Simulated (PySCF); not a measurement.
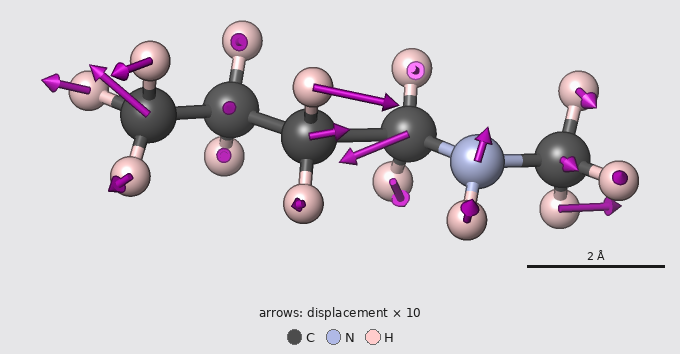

A relaxation of C$_{5}$H$_{13}$N. The starting structure is drawn; purple arrows show the displacements, 10 times their true length. The two geometries are superimposed by the best rigid fit.

The picture is a ball-and-stick view, seen from a free direction.

The start comes from MMFF94s. Its atoms were then displaced at random by about 0.03 Å.

The calculation used PBE0-D3(BJ)/def2-SVP geometry optimisation, gas phase in PySCF. 

Question: Describe the change and its energy.

Answer: The atom that moves furthest after the best rigid fit is an H atom (0.13 Å). Largest moves by element: H 0.13 Å, C 0.12 Å, N 0.05 Å. Near-neighbour distances that change, for instance: C–C 1.671 → 1.518 Å, C–H 1.037 → 1.106 Å, C–C 1.461 → 1.520 Å, C–N 1.387 → 1.442 Å. Bond angles that change, for instance: C–C–H 99.1° → 109.2°, N–C–H 117.5° → 108.1°, C–C–H 119.6° → 111.3°. Over 7 geometry steps the energy falls by 1.030 eV.

The PBE0-D3(BJ)/def2-SVP geometry optimisation behind this (19 atoms in its input) took 69 s (wall time) on one thread of Arm Neoverse V1, with a peak memory of 0.57 GiB. The host was shared, so the time is rough.
